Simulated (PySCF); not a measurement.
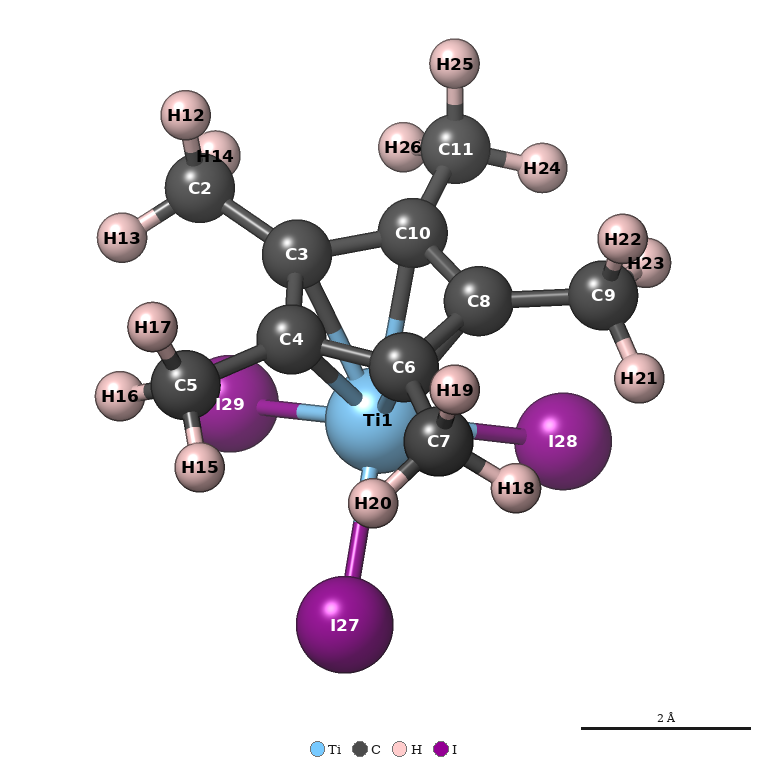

The atoms are numbered. Charge 0, singlet. The computed structure is the end point of a PBE0-D3(BJ)/def2-SVP optimisation. No frequency run is at hand to confirm it as a minimum.

Which atoms are bonded, and how long are the bonds? Leave out bonds to hydrogen.

| bond | length (Å) |
| --- | --- |
| Ti1–C3 | 2.354 |
| Ti1–C4 | 2.334 |
| Ti1–C6 | 2.348 |
| Ti1–C8 | 2.352 |
| Ti1–C10 | 2.334 |
| Ti1–I27 | 2.596 |
| Ti1–I28 | 2.596 |
| Ti1–I29 | 2.592 |
| C2–C3 | 1.490 |
| C3–C4 | 1.425 |
| C3–C10 | 1.425 |
| C4–C5 | 1.492 |
| C4–C6 | 1.427 |
| C6–C7 | 1.491 |
| C6–C8 | 1.425 |
| C8–C9 | 1.491 |
| C8–C10 | 1.427 |
| C10–C11 | 1.491 |

The PBE0-D3(BJ)/def2-SVP geometry optimisation behind this (29 atoms in its input) took 13 min of wall time on 2 threads of AMD EPYC 9R45, with a peak memory of 4 GiB. The host was shared, so the time is rough.
